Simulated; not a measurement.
# Structure: 2H-VSeTe monolayer

2H-VSeTe monolayer; a = 3.422 Å in the plane. This is the relaxed structure, by PBE with D3(BJ) dispersion.

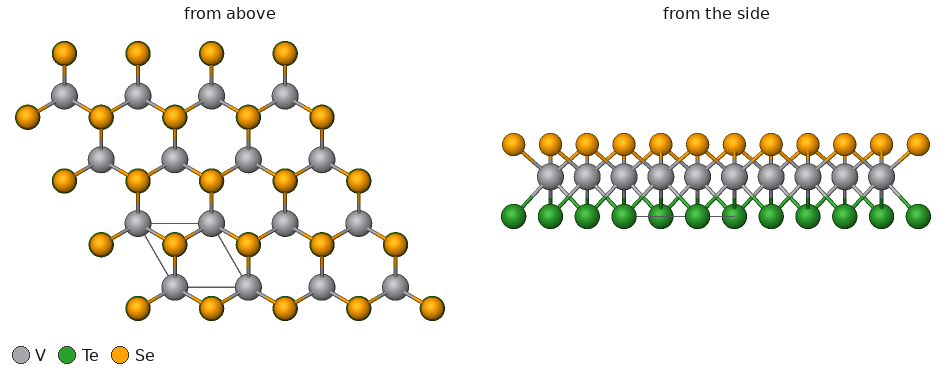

From bottom to top the planes hold Te, V, Se, and the layer measures 3.35 Å from the lowest to the highest nuclei. Around each V lie three Se and three Te, at the corners of a distorted trigonal prism, three at 2.48 Å and three at 2.70 Å. Seen from above, the lower neighbours of V hide right under the upper ones, as in any trigonal prism that stands upright.

Measured cost: 1.8 min on 2 threads of Intel Xeon Platinum 8488C (Sapphire Rapids), shared host (cell relaxation, PBE-D3(BJ), spin-polarised, VTeSe, 3 atoms, k-mesh 12×12×1, cutoff 420 eV).
